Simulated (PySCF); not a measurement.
# C2H3O2 (SMILES CO[C]=O) at UHF-D3(0)/cc-pVDZ-DK (sfX2C)

Aim: the electrostatic solvation energy at fixed shape (SS(V)PE, tetrahydrofuran) of C2H3O2 at UHF-D3(0)/cc-pVDZ-DK (sfX2C), from 2 runs. 

The results are computed with PySCF 2.14.0.

5 further runs of the same task are left out: 3 that didn't finish, 2 set aside as unsound or not needed.

## Step 1: The molecule

C2H3O2: 7 atoms, total charge 0, spin state doublet. As SMILES, `CO[C]=O`. The shape is that of a PBE0-D4/def2-TZVP optimisation.

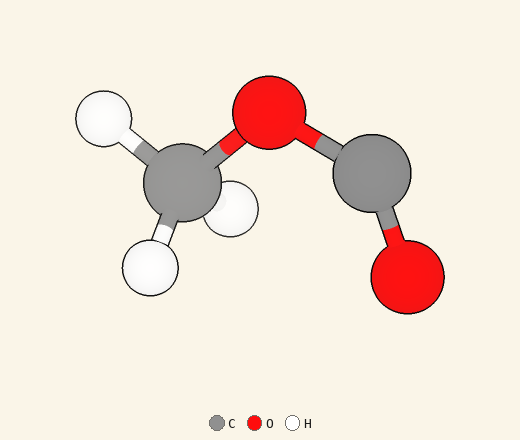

The structure, seen from a chosen angle (carbon grey, oxygen red, hydrogen white).

## Step 2: Energy and one-electron properties at UHF-D3(0)/cc-pVDZ-DK (sfX2C)

run.py

```python
# CO[C]=O
from pyscf import gto, scf

molecule = gto.Mole()
molecule.atom = '''
C
O 1 1.44799
C 2 1.30571 1 115.57631
O 3 1.182535 2 131.09838 1 0.00834
H 1 1.089756 2 109.68266 3 60.42157
H 1 1.086425 5 110.91164 2 -116.3028
H 1 1.089791 6 110.90705 5 122.45609
'''
molecule.basis = 'cc-pvdz-dk'
molecule.max_memory = 1860
molecule.charge = 0
molecule.symmetry = True
molecule.verbose = 4
molecule.spin = 1
molecule.build()

mf = scf.UHF(molecule)
mf = mf.x2c()
mf.max_cycle = 100
mf.disp = 'd3zero'
mf.kernel()

e_final = mf.e_tot
print(f'total energy: {e_final:.8f} hartree')
mf.analyze()
quad = mf.quad_moment()
```

The run is started by

```console
OMP_NUM_THREADS=1 python run.py
```

Log:

```text
PySCF version 2.14.0

[INPUT] num. atoms = 7
[INPUT] num. electrons = 31
[INPUT] charge = 0
[INPUT] spin (= nelec alpha-beta = 2S) = 1
[INPUT] symmetry True subgroup None
[INPUT] Mole.unit = angstrom
[INPUT] Symbol           X                Y                Z      unit          X                Y                Z       unit  Magmom
[INPUT]  1 C      0.000000000000   0.000000000000   0.000000000000 AA    0.000000000000   0.000000000000   0.000000000000 Bohr   0.0
[INPUT]  2 O      1.447990000000   0.000000000000   0.000000000000 AA    2.736304531109   0.000000000000   0.000000000000 Bohr   0.0
[INPUT]  3 C      2.011681762572   0.000000000000   1.177764917506 AA    3.801527581043   0.000000000000   2.225653133208 Bohr   0.0
[INPUT]  4 O      1.543455641188  -0.000129714320   2.263653175410 AA    2.916708447260  -0.000245124540   4.277684542527 Bohr   0.0
[INPUT]  5 H     -0.367041063003   0.892365839316   0.506490085221 AA   -0.693607085546   1.686327039225   0.957127545875 Bohr   0.0
[INPUT]  6 H     -0.292819970531  -0.000176448881  -1.046219725655 AA   -0.553349548106  -0.000333440059  -1.977068747605 Bohr   0.0
[INPUT]  7 H     -0.367023883357  -0.892288214704   0.506714549453 AA   -0.693574620719  -1.686180349968   0.957551721798 Bohr   0.0

[... 104 lines left out ...]
converged SCF energy = -227.309196529525  <S^2> = 0.76159858  2S+1 = 2.0115651
[... 2 lines left out ...]
Total Energy =                        -227.309196529524741
[... 1 line left out ...]
One-electron Energy =                 -536.992509310336914
[... 1 line left out ...]
Two-electron Coulomb Energy =          223.374343710915156
[... 2 lines left out ...]
Empirical Dispersion Energy =           -0.003057276007538
[... 3 lines left out ...]
MO #2   energy= -20.6040827711879  | -20.5943385284812  occ= 1 | 1
[... 2 lines left out ...]
MO #71  energy= 3.89641142992344   | 3.91177824816326   occ= 0 | 0
[... 61 lines left out ...]
spin_pop of  4 H 1s       -0.00348
spin_pop of  4 H 2s        0.00028
spin_pop of  4 H 2px       0.00001
spin_pop of  4 H 2py      -0.00000
spin_pop of  4 H 2pz       0.00001
spin_pop of  5 H 1s       -0.00172
spin_pop of  5 H 2s       -0.00003
spin_pop of  5 H 2px      -0.00002
spin_pop of  5 H 2py      -0.00000
spin_pop of  5 H 2pz       0.00001
spin_pop of  6 H 1s       -0.00348
spin_pop of  6 H 2s        0.00028
spin_pop of  6 H 2px       0.00001
spin_pop of  6 H 2py      -0.00000
spin_pop of  6 H 2pz       0.00001
 ** Mulliken Spin Density (per atom)  **
spin density of  0 C =      0.06572
spin density of  1 O =      0.02918
spin density of  2 C =      0.76286
spin density of  3 O =      0.15036
spin density of  4 H =     -0.00318
spin density of  5 H =     -0.00176
spin density of  6 H =     -0.00318
 ** Mulliken pop alpha/beta on meta-lowdin orthogonal AOs **
 ** Mulliken pop       alpha | beta **
pop of  0 C 1s        0.99999 | 0.99999
pop of  0 C 2s        0.51269 | 0.50637
pop of  0 C 3s        0.00227 | 0.00222
[... 68 lines of this table left out ...]
In total            16.00000 | 15.00000
 ** Mulliken atomic charges   ( Nelec_alpha | Nelec_beta ) **
charge of  0C =     -0.00565  (     3.03568      2.96997 )
charge of  1O =     -0.38841  (     4.20879      4.17961 )
charge of  2C =      0.50995  (     3.12646      2.36359 )
charge of  3O =     -0.43253  (     4.29144      4.14108 )
charge of  4H =      0.10253  (     0.44715      0.45033 )
charge of  5H =      0.11159  (     0.44333      0.44509 )
charge of  6H =      0.10252  (     0.44715      0.45033 )
Dipole moment(X, Y, Z, Debye): -1.83816,  0.00018, -1.98440
Traceless quadrupole moment (Debye*A):
```

Wall time 1.5 s (1 thread of Arm Neoverse V2, shared host); peak memory 0.15 GiB.

Atomic charges (e):

```
atom  Mulliken
  C1    +0.157
  O2    -0.383
  C3    +0.343
  O4    -0.300
  H5    +0.059
  H6    +0.064
  H7    +0.059
```

## Step 3: Energy and one-electron properties at UHF-D3(0)/cc-pVDZ-DK (sfX2C, SS(V)PE tetrahydrofuran)

run.py

```python
from pyscf import gto, scf, solvent

system = gto.Mole()
system.atom = '''
C
O 1 1.44799
C 2 1.30571 1 115.57631
O 3 1.182535 2 131.09838 1 0.00834
H 1 1.089756 2 109.68266 3 60.42157
H 1 1.086425 5 110.91164 2 -116.3028
H 1 1.089791 6 110.90705 5 122.45609
'''
system.symmetry = True
system.basis = 'cc-pvdz-dk'
system.verbose = 4
system.max_memory = 1860
system.spin = 1
system.build()

hf = scf.UHF(system)
hf = hf.sfx2c1e()
hf = hf.PCM()
hf.with_solvent.method = 'SS(V)PE'
hf.with_solvent.eps = 7.4257  # tetrahydrofuran
hf.disp = 'd3zero'
hf.max_cycle = 100
hf.kernel()

e_final = hf.e_tot
print('E = %.10f Eh' % e_final)
hf.analyze()
quad = hf.quad_moment()
```

The run is started by

```console
OMP_NUM_THREADS=1 python run.py
```

Log:

```text
PySCF version 2.14.0

[INPUT] num. atoms = 7
[INPUT] num. electrons = 31
[INPUT] charge = 0
[INPUT] spin (= nelec alpha-beta = 2S) = 1
[INPUT] symmetry True subgroup None
[INPUT] Mole.unit = angstrom
[INPUT] Symbol           X                Y                Z      unit          X                Y                Z       unit  Magmom
[INPUT]  1 C      0.000000000000   0.000000000000   0.000000000000 AA    0.000000000000   0.000000000000   0.000000000000 Bohr   0.0
[INPUT]  2 O      1.447990000000   0.000000000000   0.000000000000 AA    2.736304531109   0.000000000000   0.000000000000 Bohr   0.0
[INPUT]  3 C      2.011681762572   0.000000000000   1.177764917506 AA    3.801527581043   0.000000000000   2.225653133208 Bohr   0.0
[INPUT]  4 O      1.543455641188  -0.000129714320   2.263653175410 AA    2.916708447260  -0.000245124540   4.277684542527 Bohr   0.0
[INPUT]  5 H     -0.367041063003   0.892365839316   0.506490085221 AA   -0.693607085546   1.686327039225   0.957127545875 Bohr   0.0
[INPUT]  6 H     -0.292819970531  -0.000176448881  -1.046219725655 AA   -0.553349548106  -0.000333440059  -1.977068747605 Bohr   0.0
[INPUT]  7 H     -0.367023883357  -0.892288214704   0.506714549453 AA   -0.693574620719  -1.686180349968   0.957551721798 Bohr   0.0

[... 34 lines left out ...]
WARN: PCM is an experimental feature. It is still in testing.
[... 21 lines left out ...]
Solvent Energy = -0.00519158193559008
[... 17 lines left out ...]
Solvent Energy = -0.00658300487787263
[... 17 lines left out ...]
Solvent Energy = -0.00657495430695725
[... 17 lines left out ...]
Solvent Energy = -0.00657402140456813
[... 17 lines left out ...]
Solvent Energy = -0.00657279273404661
[... 17 lines left out ...]
Solvent Energy = -0.00657263416942938
[... 5 lines left out ...]
Nuclear Repulsion Energy =             114.259285049208671
[... 2 lines left out ...]
Two-electron Coulomb Energy =          223.433021570473016
[... 5 lines left out ...]
MO #1   energy= -20.647685455196   | -20.6429710527657  occ= 1 | 1
[... 3 lines left out ...]
MO #71  energy= 3.88997337177417   | 3.90545136448735   occ= 0 | 0
[... 61 lines left out ...]
spin_pop of  4 H 1s       -0.00336
spin_pop of  4 H 2s        0.00029
spin_pop of  4 H 2px       0.00001
spin_pop of  4 H 2py      -0.00000
spin_pop of  4 H 2pz       0.00001
spin_pop of  5 H 1s       -0.00144
spin_pop of  5 H 2s       -0.00002
spin_pop of  5 H 2px      -0.00002
spin_pop of  5 H 2py      -0.00000
spin_pop of  5 H 2pz       0.00001
spin_pop of  6 H 1s       -0.00336
spin_pop of  6 H 2s        0.00029
spin_pop of  6 H 2px       0.00001
spin_pop of  6 H 2py      -0.00000
spin_pop of  6 H 2pz       0.00001
 ** Mulliken Spin Density (per atom)  **
spin density of  0 C =      0.06290
spin density of  1 O =      0.02939
spin density of  2 C =      0.76500
spin density of  3 O =      0.15031
spin density of  4 H =     -0.00306
spin density of  5 H =     -0.00148
spin density of  6 H =     -0.00306
 ** Mulliken pop alpha/beta on meta-lowdin orthogonal AOs **
 ** Mulliken pop       alpha | beta **
pop of  0 C 1s        0.99999 | 0.99999
pop of  0 C 2s        0.51367 | 0.50796
pop of  0 C 3s        0.00226 | 0.00221
[... 68 lines of this table left out ...]
In total            16.00000 | 15.00000
 ** Mulliken atomic charges   ( Nelec_alpha | Nelec_beta ) **
charge of  0C =     -0.00858  (     3.03574      2.97284 )
charge of  1O =     -0.39072  (     4.21006      4.18066 )
charge of  2C =      0.52057  (     3.12222      2.35722 )
charge of  3O =     -0.45907  (     4.30469      4.15438 )
charge of  4H =      0.10857  (     0.44419      0.44724 )
charge of  5H =      0.12067  (     0.43892      0.44041 )
charge of  6H =      0.10856  (     0.44419      0.44725 )
Dipole moment(X, Y, Z, Debye): -2.06841,  0.00021, -2.28932
Traceless quadrupole moment (Debye*A):
```

Wall time 11 s (1 thread of Arm Neoverse V2, shared host); peak memory 0.25 GiB.

Atomic charges (e):

```
atom  Mulliken
  C1    +0.150
  O2    -0.391
  C3    +0.360
  O4    -0.334
  H5    +0.069
  H6    +0.077
  H7    +0.069
```

## Step 4: Summary of results

At UHF-D3(0)/cc-pVDZ-DK (sfX2C):

| quantity | value |
| --- | --- |
| gas phase: total energy | -227.30920 Eh |
| gas phase: dipole moment | 2.70 D |
| gas phase: HOMO energy (highest over α and β) | -10.97 eV |
| gas phase: LUMO energy (lowest over α and β) | 3.00 eV |
| gas phase: dispersion energy | -8.03 kJ/mol |
| gas phase: ⟨S²⟩ | 0.762 |
| SS(V)PE, tetrahydrofuran: total energy | -227.31520 Eh |
| SS(V)PE, tetrahydrofuran: dipole moment | 3.09 D |
| SS(V)PE, tetrahydrofuran: HOMO energy (highest over α and β) | -11.08 eV |
| SS(V)PE, tetrahydrofuran: LUMO energy (lowest over α and β) | 2.94 eV |
| SS(V)PE, tetrahydrofuran: dispersion energy | -8.03 kJ/mol |
| SS(V)PE, tetrahydrofuran: solvent term in the energy | -17.3 kJ/mol |
| SS(V)PE, tetrahydrofuran: ⟨S²⟩ | 0.761 |
| energy change from gas to solvent at fixed shape | -0.163 eV |

What this shows: The solvent model (SS(V)PE, tetrahydrofuran) lowers the energy by 0.16 eV (−15.8 kJ/mol) at the same shape. It holds the electrostatic part alone, without cavity or dispersion terms.
